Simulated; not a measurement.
# A bilayer of two GaP sheets of the honeycomb type: two sheets slid over each other, part 3 of 3

Aim: map the energy of a bilayer of two GaP sheets of the honeycomb type (4 atoms in the cell) over two coordinates, and find its wells, ridges and stiffness.

DFT PBE+D3(BJ), scalar-relativistic, plane waves, PAW. Earlier steps stand in the parts before.

**13. Point (3/6, 2/6) of the map's two axes**

input.yaml reads:

```yaml
crystal:
  lattice:
    - [3.881207903, 0.0, 0.0]
    - [-1.9406039515, 3.3612246414, 0.0]
    - [0.0, 0.0, 18.2936108563]
  atoms:
    - { symbol: Ga, position: [0.3333333333, 0.6666666667, 0.2676784516] }
    - { symbol: P, position: [0.6666666667, 0.3333333333, 0.2459875218] }
    - { symbol: Ga, position: [0.5, 1.3333333333, 0.5058384006] }
    - { symbol: P, position: [0.8333333333, 1.0, 0.4841474708] }
basis:
  ecutwfc: 420
kpoints:
  mp_grid: { grid: [9, 9, 1] }
hamiltonian:
  xc: pbe
  pseudopotentials: { kind: paw, paw: { folder: soft_1 } }
  dispersion: d3bj
scf:
  occupations: { method: gaussian, width: 0.05 }
output:
  forces: true
  eigenvalues: true
efield:
  axis: 3
  dipole_correction: true
  ramp_width: 0.04
```

Command:

```
$ dft run input.yaml --threads 1 --pin off --max-ram 3072MiB --backend cpu --events-out ev --progress --plain --runs-dir out
```

Log, shortened:

```text
[...]
SCF converged after 9 iterations
Free energy (F): -9078.077259 eV
[...]
E sigma→0 (E₀):  -9078.077259 eV
Fermi energy:    -0.391035 eV
Dipole field:    D = 0.083145 V/Å  (p = 0.109657 e·Å, saw-weighted, corrected)
Work function:   Φ+ = 3.7096 eV   Φ− = 5.2306 eV
Levels:          The Fermi level and band energies are counted from a zero that moves with the ramp; work functions are not
[...]
--- Forces (eV/Å), atoms counted from 1 ---
  atom   1  Ga     0.01202751     0.00150603     0.07957112
  atom   2  P     -0.02102242     0.01138348     0.03302716
  atom   3  Ga     0.00440612     0.00500395    -0.04867240
  atom   4  P      0.00458669    -0.01789395    -0.06387824
[...]
--- Band table (eV; the first three rows and the last of 41) ---
[... band rows left out ...]
[...]
```

Wall time 49 s (1 thread of Arm Neoverse N1, shared host); peak memory 0.47 GiB.

This gives gap on the mesh 1.06 eV; ionisation potential 4.24 eV (top face), 5.76 eV (bottom face); electron affinity 3.18 eV (top face), 4.70 eV (bottom face); dipole along +c 0.110 e·Å per cell.

**14. All points together**

10 points were computed, 26 more follow by symmetry. Energies in meV/Å², from the lowest computed point:

```tsv
slide of the upper layer along the second cell vector, from P4 above Ga1 ↓, slide of the upper layer along the first cell vector, from P4 above Ga1 →	0/6	1/6	2/6	3/6	4/6	5/6
5/6	0.78	2.61	4.53	4.53	2.61	0.78
4/6	2.37	4.53	5.66	4.53	2.37	1.33
3/6	3.19	4.53	4.53	3.19	1.88	1.88
2/6	2.37	2.61	2.37	1.88	1.64	1.88
1/6	0.78	0.78	1.33	1.88	1.88	1.33
0/6	0.00	0.78	2.37	3.19	2.37	0.78
```

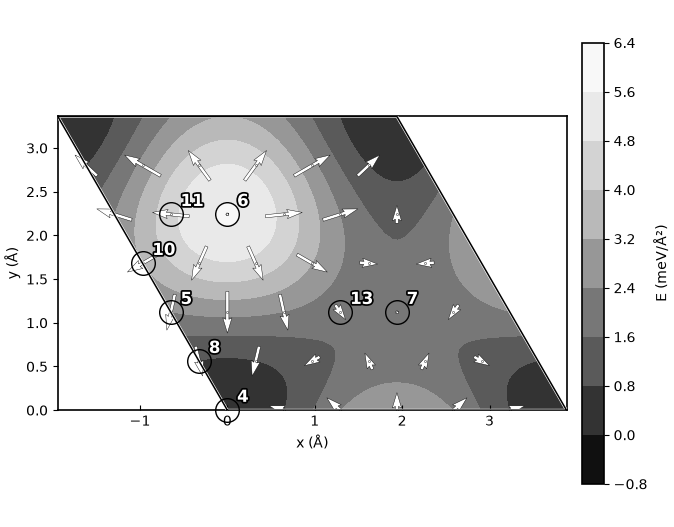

The map; numbers mark the steps of this session that print a point's run. The picture shows filled contours, dots at the grid points, arrows along the force (downhill), longer where it is stronger, the outline of one cell of the plane. Between grid points the surface is interpolated.

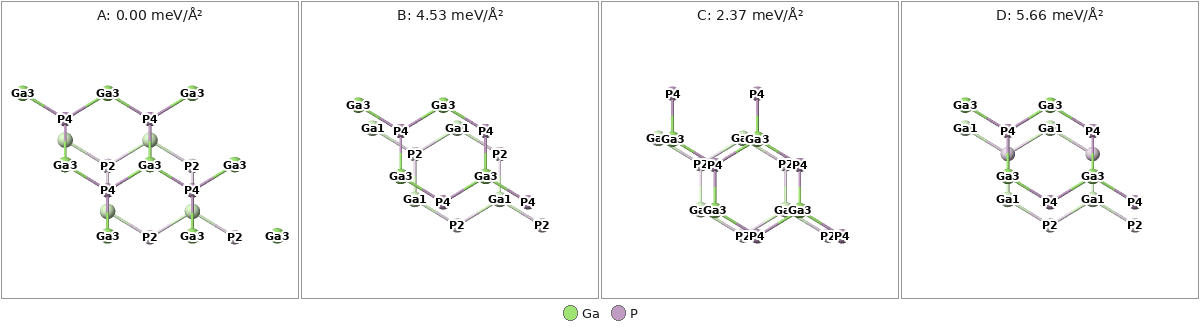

Structures on the grid, at one scale: A at (0/6, 0/6) of the map's two axes; B at (1/6, 4/6) of the map's two axes; C at (2/6, 2/6) of the map's two axes; D at (2/6, 4/6) of the map's two axes.

On the same grid, dipole moment (e·Å):

```
slide of the upper layer along the second cell vector, from P4 above Ga1 ↓, slide of the upper layer along the first cell vector, from P4 above Ga1 →    0/6    1/6    2/6    3/6    4/6    5/6
                                                                                                                                                  5/6  0.126  0.121  0.115  0.115  0.121  0.126
                                                                                                                                                  4/6  0.117  0.115  0.114  0.115  0.117  0.118
                                                                                                                                                  3/6  0.112  0.115  0.115  0.112  0.110  0.110
                                                                                                                                                  2/6  0.117  0.121  0.117  0.110  0.106  0.110
                                                                                                                                                  1/6  0.126  0.126  0.118  0.110  0.110  0.118
                                                                                                                                                  0/6  0.130  0.126  0.117  0.112  0.117  0.126
```

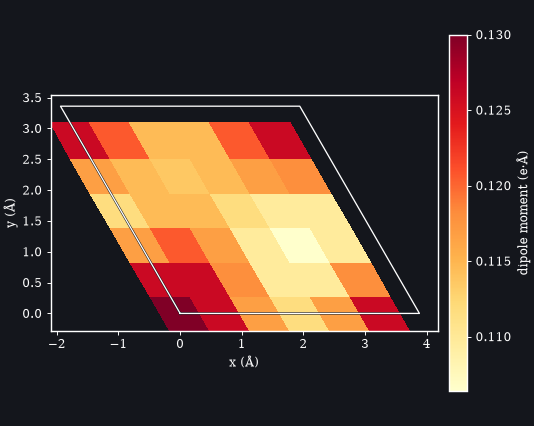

The dipole moment over the grid. The picture shows one coloured cell a grid point, the outline of one cell of the plane.

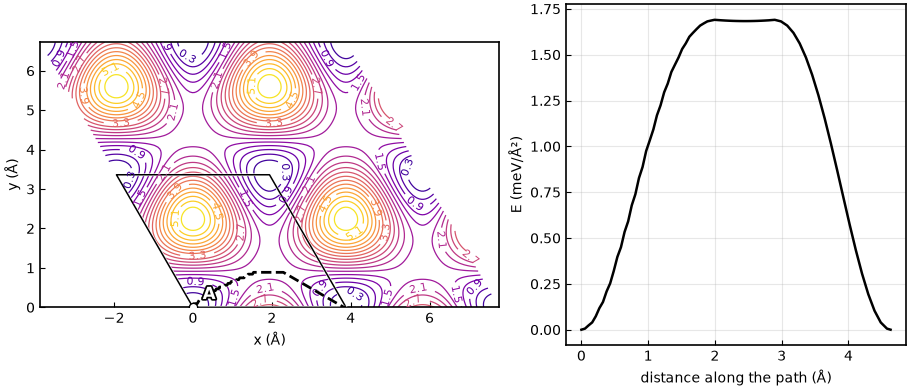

The easiest path on the interpolated surface, from A. Drawn: contour lines labelled in meV/Å², a line along the lowest path, the outline of one cell of the 2 × 2 shown, the energy along the path at the right.

**15. Results**

The summary covers parts 1 to 3.

| quantity | value |
| --- | --- |
| lowest point | (0/6, 0/6) of the map's two axes |
| highest computed point | (2/6, 4/6) of the map's two axes, 5.66 meV/Å² above the lowest |
| lowest point against the two layers apart | -0.198 eV |
| dipole moment (e·Å) | 0.106 at (4/6, 2/6) of the map's two axes to 0.130 at (0/6, 0/6) of the map's two axes; 0.130 at the lowest point |
| time for all points | 5.4 min on 1 thread, shared host |
| step 9, run with xc revpbe, chi_scale 0.3, ecutwfc left out (against step 8) | converged; the gap on the mesh goes from 0.84 to 0.89 eV; the largest force goes from 0.12 to 0.18 eV/Å |
| step 12, run with starting moments, spin_polarized true (against step 11) | 0.0 meV/atom |

In words: The lowest computed point is at (0/6, 0/6) of the map's two axes. The highest computed point, (2/6, 4/6) of the map's two axes, lies 5.66 meV/Å² above the lowest. On the interpolated surface the easiest way out of the lowest well to its copy in the next cell or period passes a barrier of about 1.7 meV/Å².

The gaps are Kohn-Sham values of a semilocal functional, not quasiparticle or optical gaps. Such gaps usually fall short of the measured ones.
